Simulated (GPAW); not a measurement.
# Ballistic transport through a Ti chain with a C atom bridging one bond, cheap and dear

Aim: T(E), conductance and thermopower of a Ti chain with a C atom bridging one bond, and what cheaper settings cost in accuracy.

Calculated with GPAW 26.7.0; GPAW LCAO, PAW setups; Landauer transmission from Green's functions with principal layers (ASE), zero bias.

## (1) The structure

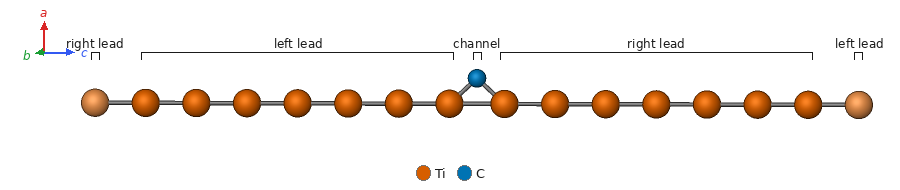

The cell as given, from the side, with the c axis across the page (titanium orange, carbon blue). Some periodic images of atoms are drawn too.

The cell holds 15 atoms: 14 Ti and 1 C. Cell: a = 9.000 Å, b = 9.000 Å, c = 32.400 Å, α = 90.0°, β = 90.0°, γ = 90.0°. Regions: left lead, 7 atoms (7 Ti); channel, 1 atom (1 C); right lead, 7 atoms (7 Ti). Vacuum lies along a and b. The structure is stacked along c, and the current runs across the ab planes.

## (2) Double-zeta polarised basis

Localised orbitals split the wire into layers that couple to their neighbours alone, which is what the Green's function method needs; double zeta with polarisation is the usual level for numbers.

run.py reads:

```python
import json
import numpy as np
from ase import Atoms
from ase.transport.calculators import TransportCalculator
from gpaw import GPAW, FermiDirac
from gpaw.lcao.tools import get_lcao_hamiltonian
from scipy.linalg import eigh

# The junction with lead layers at both ends, along the third cell vector
device = Atoms(
    ['Ti', 'Ti', 'Ti', 'Ti', 'Ti', 'Ti', 'Ti', 'C', 'Ti', 'Ti', 'Ti', 'Ti', 'Ti', 'Ti', 'Ti'],
    positions=[
        [4.50000, 4.50000, 1.15000],
        [4.50000, 4.50000, 3.45000],
        [4.50000, 4.50000, 5.75000],
        [4.50000, 4.50000, 8.05000],
        [4.50000, 4.50000, 10.35000],
        [4.50000, 4.50000, 12.65000],
        [4.50000, 4.50000, 14.95000],
        [5.65084, 4.50000, 16.20000],
        [4.50000, 4.50000, 17.45000],
        [4.50000, 4.50000, 19.75000],
        [4.50000, 4.50000, 22.05000],
        [4.50000, 4.50000, 24.35000],
        [4.50000, 4.50000, 26.65000],
        [4.50000, 4.50000, 28.95000],
        [4.50000, 4.50000, 31.25000]],
    cell=[[9.0, 0.0, 0.0], [0.0, 9.0, 0.0], [0.0, 0.0, 32.4]],
    pbc=True)

# One principal layer of the lead: the first 5 atoms of the device
lead = Atoms(
    ['Ti', 'Ti', 'Ti', 'Ti', 'Ti'],
    positions=[
        [4.50000, 4.50000, 1.15000],
        [4.50000, 4.50000, 3.45000],
        [4.50000, 4.50000, 5.75000],
        [4.50000, 4.50000, 8.05000],
        [4.50000, 4.50000, 10.35000]],
    cell=[[9.0, 0.0, 0.0], [0.0, 9.0, 0.0], [0.0, 0.0, 11.5]],
    pbc=True)

settings = dict(mode='lcao', basis='dzp', xc='PBE', h=0.2,
                occupations=FermiDirac(0.1), maxiter=250,
                mixer=dict(beta=0.1, nmaxold=8, weight=100.0),
                convergence=dict(density=0.0001))
energies = np.arange(-3, 3 + 1e-9, 0.075)
eta = 0.0001
n1, n2 = 1, 1
# k and -k transmit alike, so half of the mesh across the current serves
mesh = [(i, j) for i in range(n1) for j in range(n2) if (i, j) <= (-i % n1, -j % n2)]
weights = np.array([1 if (i, j) == (-i % n1, -j % n2) else 2 for i, j in mesh]) / (n1 * n2)


def ground_state(atoms, size, txt):
    atoms.calc = GPAW(kpts={'size': size, 'gamma': True}, symmetry={'tolerance': 1e-3}, txt=txt, **settings)
    atoms.get_potential_energy()
    return atoms.calc.get_fermi_level()


def blocks(atoms, fermi, points, nz, cells):
    """H - E_F S and S between cell 0 and the cells above it, at each point across the current."""
    kz = np.arange(nz) / nz
    calc = atoms.calc.fixed_density(kpts=[(*k, z) for k in points for z in kz], symmetry='off', txt=None)
    H, S = get_lcao_hamiltonian(calc)
    H = (H - fermi * S).reshape(len(H), len(points), nz, *S.shape[1:])
    S = S.reshape(H.shape[1:])
    phases = [np.exp(-2j * np.pi * kz * R) / nz for R in cells]
    return [(np.einsum('skzij,z->ksij', H, p), np.einsum('kzij,z->kij', S, p)) for p in phases]


def pair(a, b):
    return np.block([[a, b], [b.T.conj(), a]])


def count_channels(h, s, cells, nk=240):
    """Half the number of times that the lead's bands cross each energy, unfolded to its shortest repeat."""
    b = len(h) // cells
    bands = []
    for k in (np.arange(nk + 1) + 0.5) / nk:
        hk, sk = h[:b, :b].copy(), s[:b, :b].copy()
        for R in range(1, cells):
            phase, block = np.exp(2j * np.pi * k * R), slice(R * b, (R + 1) * b)
            hk += h[:b, block] * phase + (h[:b, block] * phase).T.conj()
            sk += s[:b, block] * phase + (s[:b, block] * phase).T.conj()
        bands.append(eigh(hk, sk, eigvals_only=True))
    below = np.array(bands)[:, :, None] < energies
    return (below[1:] != below[:-1]).sum((0, 1)) / 2


fermi_lead = ground_state(lead, (1, 1, 10), 'lead.txt')
fermi_device = ground_state(device, (1, 1, 3), 'device.txt')
T, channels, eigen, tail, misfit, shifts = [], [], [], 0.0, 0.0, []
for first in range(0, len(mesh), 493):
    points = [(i / n1, j / n2) for i, j in mesh[first:first + 493]]
    (H0k, S0k), (H1k, S1k), (H2k, _) = blocks(lead, fermi_lead, points, 5, range(3))
    [(Hk, Sk)] = blocks(device, fermi_device, points, 2, [0])
    tail = max(tail, abs(H2k).max())
    for H0, S0, H1, S1, H, S in zip(H0k, S0k, H1k, S1k, Hk, Sk):
        n = len(S0)
        # Shift the lead onto the potential of the device's first layer
        shift = ((H[:, 0, 0] - H0[:, 0, 0]) / S0[0, 0]).real.mean()
        shifts.append(shift)
        misfit = max(misfit, abs(H[:, :n, :n] - H0 - shift * S0).max())
        Tk, Ck, Ek = [], [], []
        for s in range(len(H)):
            t = s % len(H0)  # a lead without moments serves both spins
            h1, s1 = pair(H0[t] + shift * S0, H1[t] + shift * S1), pair(S0, S1)
            leads = dict(h1=h1, s1=s1, energies=energies, eta=eta, eta1=eta, eta2=eta)
            calc = TransportCalculator(h=H[s], s=S, eigenchannels=3, **leads)
            Tk.append(calc.get_transmission())
            Ek.append(np.sort(calc.eigenchannels_ne, axis=0)[::-1])
            Ck.append(count_channels(h1, s1, 10))
        T.append(Tk)
        channels.append(Ck)
        eigen.append(Ek)
T, channels = np.array(T), np.array(channels)
mean, open_channels = np.einsum('kse,k->se', T, weights), np.einsum('kse,k->se', channels, weights)

print(f'basis functions: device {len(S)}, principal layer {n}')
print(f'Fermi level: lead {fermi_lead:.4f} eV, device {fermi_device:.4f} eV; lead shifted by {np.mean(shifts):.4f} eV')
print(f'largest coupling past the next layer {tail:.2e} eV, largest misfit of the first layer {misfit:.3f} eV')
print('  E-E_F (eV)   ' + 'T (one spin)  channels')
for e, t, c in zip(energies, mean.T, open_channels.T):
    print(f'{e:10.3f}  ', *[f'{x:11.4e}' for x in t], *[f'{x:9.4f}' for x in c])

kT = 8.617333e-5 * 300
fine = np.linspace(energies[0], energies[-1], 4001)
both = np.exp(np.interp(fine, energies, np.log(np.maximum(mean.sum(0) * 2 / len(mean), 1e-30))))
fermi = lambda mu: 1 / (1 + np.exp(np.clip((fine - mu) / kT, -200, 200)))
slope = fermi(0) * (1 - fermi(0)) / kT
G = np.trapezoid(both * slope, fine) / 2
seebeck = -np.trapezoid(both * slope * fine, fine) / (2 * G * 300) * 1e6
print(f'conductance at 300 K: {G:.5g} G0 a cell; thermopower {seebeck:.4g} uV/K')
bias = [0.1, 0.2, 0.5, 1.0, 1.5, 2.0]
current = [38.74 * np.trapezoid(both * (fermi(V / 2) - fermi(-V / 2)), fine) for V in bias]
for V, I in zip(bias, current):
    print(f'current from the zero-bias T(E) at {V} V: {I:.5g} uA')
zero = abs(energies).argmin()
json.dump(dict(energies=energies.tolist(), T=mean.tolist(), channels=open_channels.tolist(), G=G, seebeck=seebeck,
               bias=bias, current=current, tail=tail, misfit=misfit, shift=np.mean(shifts), n_device=len(S), n_lead=n,
               fermi=[fermi_lead, fermi_device], energy=device.get_potential_energy(),
               moments=device.get_magnetic_moments().tolist(), mesh=mesh, weights=weights.tolist(),
               T_k=T[:, :, zero].tolist(), eigen=np.array(eigen[0]).tolist()), open('result.json', 'w'))
```

Launch:

```sh
OMP_NUM_THREADS=1 OPENBLAS_NUM_THREADS=1 python run.py
```

The program printed:

```text
basis functions: device 419, principal layer 145
Fermi level: lead -2.0138 eV, device -2.0936 eV; lead shifted by -0.0094 eV
largest coupling past the next layer 1.94e-07 eV, largest misfit of the first layer 0.051 eV
  E-E_F (eV)   T (one spin)  [channel counts left out]
    -3.000    2.2204e-06
    -2.925    2.2242e-06
    -2.850    2.2383e-06
    -2.775    2.2805e-06
    -2.700    1.9957e-06
    -2.625    9.7576e-01
    -2.550    9.9300e-01
    -2.475    9.9399e-01
    -2.400    9.9510e-01
    -2.325    9.4192e-01
    -2.250    7.0212e-01
    -2.175    3.2312e-01
    -2.100    1.1427e-01
    -2.025    5.8305e-02
    -1.950    5.9868e-02
    -1.875    9.6816e-02
[...]
2.475    6.3430e-01
     2.550    6.6658e-01
     2.625    6.5629e-01
     2.700    5.8726e-01
     2.775    4.0785e-01
     2.850    4.2351e-01
     2.925    7.4670e-01
     3.000    9.9611e-01
conductance at 300 K: 2.3664 G0 a cell; thermopower -11.56 uV/K
current from the zero-bias T(E) at 0.1 V: 18.465 uA
current from the zero-bias T(E) at 0.2 V: 37.512 uA
current from the zero-bias T(E) at 0.5 V: 97.989 uA
current from the zero-bias T(E) at 1.0 V: 203.6 uA
current from the zero-bias T(E) at 1.5 V: 314.56 uA
current from the zero-bias T(E) at 2.0 V: 399.53 uA
```

It took 5.7 min on 1 thread of Arm Neoverse N1, shared host; peak memory 1.3 GiB.

Numbers from this step:

```
conductance                                    : 2.366 G₀
largest coupling past the next principal layer : 1.94e-7 eV
largest misfit of the first principal layer    : 0.05066 eV
shift that aligns the lead                     : -0.009416 eV
basis functions of the junction                : 419
basis functions of a principal layer           : 145
transmission at the Fermi level (one spin)     : 2.285
```

One spin. The transmission, zone mean by energy, zero at the Fermi level:

```
energy (eV)  transmission, zone mean
     -3.000                   2.2e-6
     -2.475                    0.994
     -2.400                    0.995
     -2.025                   0.0583
     -1.500                    0.768
     -0.975                     1.37
     -0.525                     1.82
      0.000                     2.29
      0.525                     3.76
      0.750                     4.33
      0.975                     3.02
      1.500                     1.94
      2.025                     1.34
      2.475                    0.634
      3.000                    0.996
```

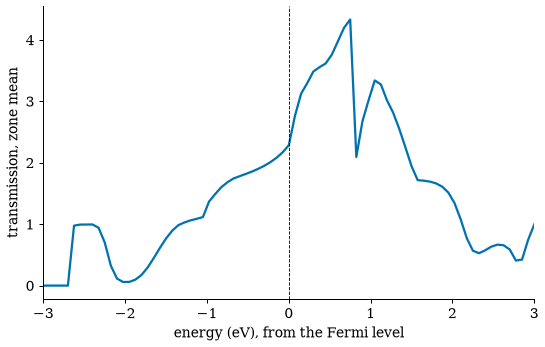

Transmission, zone mean against energy.

Not self-consistent under bias; the bias window is split evenly. Current through one cell, from the zero-bias transmission against bias:

```
bias (V)  current through one cell, from the zero-bias transmission (μA)
   0.100                                                            18.5
   0.200                                                            37.5
   0.500                                                            98.0
   1.000                                                             204
   1.500                                                             315
   2.000                                                             400
```

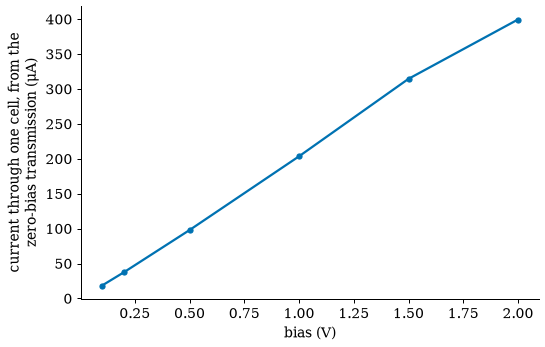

Current through one cell, from the zero-bias transmission, plotted against bias.

Table of transmission of the three most open eigenchannels by energy, zero at the Fermi level:

```
energy (eV)  channel 1  channel 2  channel 3
    -2.7750     2.3e-6    1.3e-10    5.9e-12
    -2.4750      0.994     2.0e-6    5.9e-12
    -2.2500      0.702     2.1e-6    5.5e-12
    -2.0250     0.0583     2.7e-6    5.3e-12
    -1.7250      0.295     2.2e-6    4.7e-12
    -1.5000      0.768     2.1e-6    2.8e-12
    -1.2750      0.980     0.0363     0.0128
    -0.9750      0.995      0.164      0.147
    -0.7500      0.997      0.353      0.274
    -0.5250      0.998      0.439      0.361
    -0.2250      0.995      0.544      0.467
     0.0000      0.993      0.636      0.538
     0.2250      0.987      0.665      0.628
     0.5250      0.958      0.792      0.726
     0.7500      0.937      0.901      0.890
     0.9750      0.905      0.897      0.714
     1.2750      0.994      0.790      0.735
     1.5000      0.989      0.723      0.231
     1.7250      0.995      0.698     1.3e-6
     2.0250      0.719      0.624     1.2e-6
     2.2500      0.545     0.0223     1.1e-6
     2.4750      0.436      0.198     9.8e-7
     2.7750      0.353     0.0550     8.2e-7
     3.0000      0.996     6.9e-7    8.4e-11
```

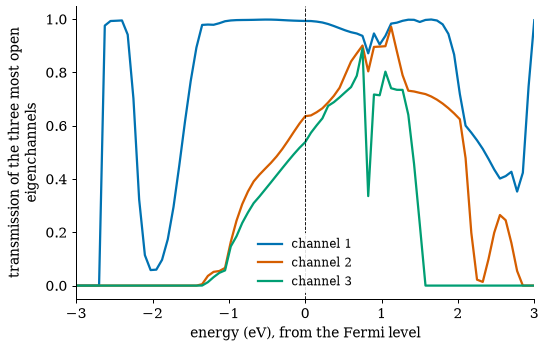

Transmission of the three most open eigenchannels, plotted against energy.

Couplings past the next layer reach 1.9e-7 eV, small enough to drop; the matrix elements of the cell's first layer differ from the bulk lead's by up to 0.051 eV. That layer keeps its own values in the calculation, and only beyond it is the lead taken as perfect. The Fermi levels of lead and junction count from different zeros of potential, one for each periodic cell; with both set to zero, the small remaining shift is what aligns them. By hand: G = 2.366 × 77.48 μS = 183 μS, a resistance of 5.45 kΩ; at 0.1 V a linear junction would pass 18.3 μA, and the integral over the bias window gives 18.5 μA.

## (3) GPAW, szp: basis = "szp(dzp)"

The second zeta is dropped, the polarisation orbitals stay.

Edit run.py of step 2 so:

```diff
@@ -42,3 +42,3 @@
 
-settings = dict(mode='lcao', basis='dzp', xc='PBE', h=0.2,
+settings = dict(mode='lcao', basis='szp(dzp)', xc='PBE', h=0.2,
                 occupations=FermiDirac(0.1), maxiter=250,
```

The program printed:

```text
basis functions: device 233, principal layer 80
Fermi level: lead -1.8839 eV, device -1.9800 eV; lead shifted by -0.0085 eV
largest coupling past the next layer 2.02e-07 eV, largest misfit of the first layer 0.058 eV
  E-E_F (eV)   T (one spin)  [channel counts left out]
    -3.000    9.9025e-06
    -2.925    1.0041e-05
    -2.850    1.0406e-05
    -2.775    1.9164e-01
    -2.700    6.3090e-01
    -2.625    8.4952e-01
    -2.550    9.2589e-01
    -2.475    9.4461e-01
    -2.400    9.1203e-01
    -2.325    7.5358e-01
    -2.250    4.2591e-01
    -2.175    1.8202e-01
    -2.100    1.0067e-01
    -2.025    9.4540e-02
    -1.950    1.2786e-01
    -1.875    1.9433e-01
[...]
2.475    6.9646e-01
     2.550    7.1132e-01
     2.625    6.7066e-01
     2.700    5.3290e-01
     2.775    8.8987e-02
     2.850    2.3862e-01
     2.925    7.8235e-01
     3.000    9.9256e-01
conductance at 300 K: 2.3088 G0 a cell; thermopower -6.298 uV/K
current from the zero-bias T(E) at 0.1 V: 17.94 uA
current from the zero-bias T(E) at 0.2 V: 36.256 uA
current from the zero-bias T(E) at 0.5 V: 95.34 uA
current from the zero-bias T(E) at 1.0 V: 199.73 uA
current from the zero-bias T(E) at 1.5 V: 297.15 uA
current from the zero-bias T(E) at 2.0 V: 386.7 uA
```

Wall time 3.4 min (1 thread); peak memory 1.2 GiB.

Numbers from this step:

```yaml
conductance: 2.309 G₀
largest_coupling_past_the_next_principal_layer: 2.02e-7 eV
largest_misfit_of_the_first_principal_layer: 0.05754 eV
shift_that_aligns_the_lead: -0.008454 eV
basis_functions_of_the_junction: 233
basis_functions_of_a_principal_layer: 80
transmission_at_the_fermi_level_one_spin: 2.294
```

One spin. Transmission, zone mean against energy, zero at the Fermi level:

```
energy (eV)  transmission, zone mean
    -3.0000                   9.9e-6
    -2.7750                    0.192
    -2.4750                    0.945
    -2.2500                    0.426
    -2.0250                   0.0945
    -1.7250                    0.408
    -1.5000                    0.778
    -1.2750                     1.04
    -0.9750                     2.30
    -0.7500                     1.73
    -0.5250                     1.85
    -0.2250                     2.03
     0.0000                     2.29
     0.2250                     3.17
     0.5250                     3.66
     0.6000                     3.85
     0.7500                     2.59
     0.9750                     3.12
     1.0500                     3.35
     1.2750                     2.72
     1.5000                     1.73
     1.7250                     1.70
     2.0250                     1.28
     2.2500                    0.564
     2.4750                    0.696
     2.7750                   0.0890
     3.0000                    0.993
```

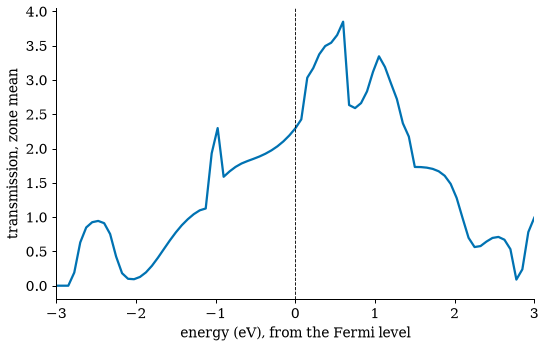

Transmission, zone mean, plotted against energy.

Not self-consistent under bias; the bias window is split evenly. The current through one cell, from the zero-bias transmission by bias:

```
bias (V)  current through one cell, from the zero-bias transmission (μA)
   0.100                                                            17.9
   0.200                                                            36.3
   0.500                                                            95.3
   1.000                                                             200
   1.500                                                             297
   2.000                                                             387
```

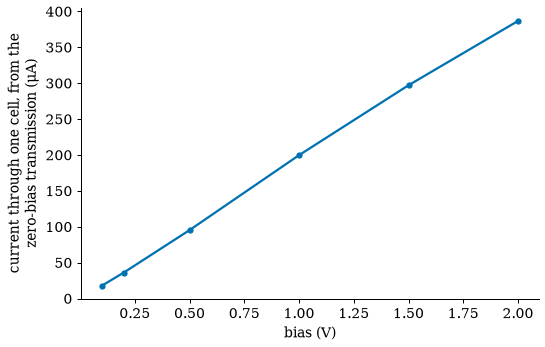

Current through one cell, from the zero-bias transmission, plotted against bias.

The transmission of the three most open eigenchannels by energy, zero at the Fermi level:

```
energy (eV)  channel 1  channel 2  channel 3
     -3.000     9.9e-6          0          0
     -2.475      0.945     9.8e-6          0
     -2.025     0.0945     1.2e-5          0
     -1.500      0.778     1.1e-5          0
     -0.975      0.995      0.980      0.178
     -0.525      0.998      0.442      0.382
      0.000      0.993      0.667      0.548
      0.525      0.953      0.787      0.738
      0.975      0.875      0.848      0.724
      1.500      0.995      0.737     1.1e-5
      2.025      0.644      0.636     1.1e-5
      2.475      0.443      0.253     1.1e-5
      3.000      0.993     9.6e-6    2.6e-11
```

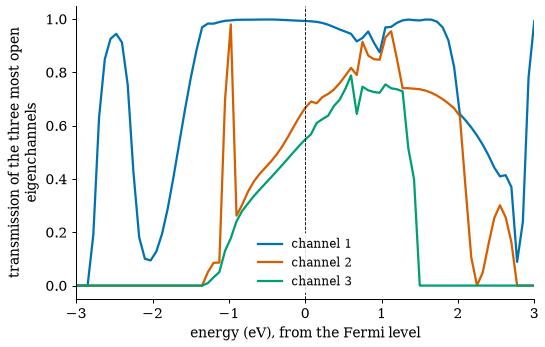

Transmission of the three most open eigenchannels against energy.

The conductance, 2.31 G₀, lies 2.4 % below that of the dzp run.

## (4) GPAW, sz: basis = "sz(dzp)"

One function for each valence shell of the setup, as for a first survey of a large system.

Edit run.py of step 3 so:

```diff
@@ -42,3 +42,3 @@
 
-settings = dict(mode='lcao', basis='szp(dzp)', xc='PBE', h=0.2,
+settings = dict(mode='lcao', basis='sz(dzp)', xc='PBE', h=0.2,
                 occupations=FermiDirac(0.1), maxiter=250,
```

The program printed:

```text
basis functions: device 186, principal layer 65
Fermi level: lead -1.7020 eV, device -1.8402 eV; lead shifted by -0.0072 eV
largest coupling past the next layer 2.15e-07 eV, largest misfit of the first layer 0.072 eV
  E-E_F (eV)   T (one spin)  channels
    -3.000    4.6963e-10    0.0000
    -2.925    9.0337e-03    1.0000
    -2.850    8.5381e-02    1.0000
[...]
2.925    1.1835e-01    1.0000
     3.000    5.8386e-01    1.0000
conductance at 300 K: 2.2611 G0 a cell; thermopower -5.525 uV/K
current from the zero-bias T(E) at 0.1 V: 17.557 uA
current from the zero-bias T(E) at 0.2 V: 35.396 uA
current from the zero-bias T(E) at 0.5 V: 92.701 uA
current from the zero-bias T(E) at 1.0 V: 191.25 uA
current from the zero-bias T(E) at 1.5 V: 272.45 uA
current from the zero-bias T(E) at 2.0 V: 360.32 uA
```

Run time: 2.2 min. Hardware: 1 thread; peak memory 1.1 GiB.

This step gave:

```yaml
conductance: 2.261 G₀
largest_coupling_past_the_next_principal_layer: 2.15e-7 eV
largest_misfit_of_the_first_principal_layer: 0.07199 eV
shift_that_aligns_the_lead: -0.007249 eV
basis_functions_of_the_junction: 186
basis_functions_of_a_principal_layer: 65
transmission_at_the_fermi_level_one_spin: 2.251
open_channels_of_the_lead_at_the_fermi_level_one_spin: 4
```

The conductance, 2.26 G₀, lies 4.5 % below that of the dzp run.

## (5) RPBE in the dzp basis: xc = "RPBE"

Back in the dzp basis, the functional changes from PBE to RPBE, to set the spread between functionals beside that between bases.

Edit run.py of step 4 so:

```diff
@@ -42,3 +42,3 @@
 
-settings = dict(mode='lcao', basis='sz(dzp)', xc='PBE', h=0.2,
+settings = dict(mode='lcao', basis='dzp', xc='RPBE', h=0.2,
                 occupations=FermiDirac(0.1), maxiter=250,
```

The program printed:

```text
basis functions: device 419, principal layer 145
Fermi level: lead -1.9219 eV, device -1.9986 eV; lead shifted by -0.0082 eV
largest coupling past the next layer 1.69e-07 eV, largest misfit of the first layer 0.046 eV
  E-E_F (eV)   T (one spin)  [channel counts left out]
    -3.000    2.0090e-06
    -2.925    2.0114e-06
    -2.850    2.0231e-06
[...]
2.925    8.6857e-01
     3.000    9.9749e-01
conductance at 300 K: 2.3072 G0 a cell; thermopower -10.42 uV/K
current from the zero-bias T(E) at 0.1 V: 17.988 uA
current from the zero-bias T(E) at 0.2 V: 36.514 uA
current from the zero-bias T(E) at 0.5 V: 95.683 uA
current from the zero-bias T(E) at 1.0 V: 199.53 uA
current from the zero-bias T(E) at 1.5 V: 309.97 uA
current from the zero-bias T(E) at 2.0 V: 402.21 uA
```

It took 5.6 min on 1 thread; peak memory 1.3 GiB.

Numbers from this step:

| Quantity | Value |
| --- | --- |
| conductance | 2.307 G₀ |
| largest coupling past the next principal layer | 1.69e-7 eV |
| largest misfit of the first principal layer | 0.04587 eV |
| shift that aligns the lead | -0.008229 eV |
| basis functions of the junction | 419 |
| basis functions of a principal layer | 145 |
| transmission at the Fermi level (one spin) | 2.242 |

The conductance, 2.31 G₀, lies 2.5 % below that of the dzp run.

[end of part 1 of 2]

[Logs are printed without paths, hosts, clocks, repeated set-up lines and the standing remarks that a program may print on its own settings, such as how far it seeks lower states.]

[Hosts, paths, dates, database ids (printed as entryN), source tags and the programs' standing remarks are cut or masked in the printed files.]
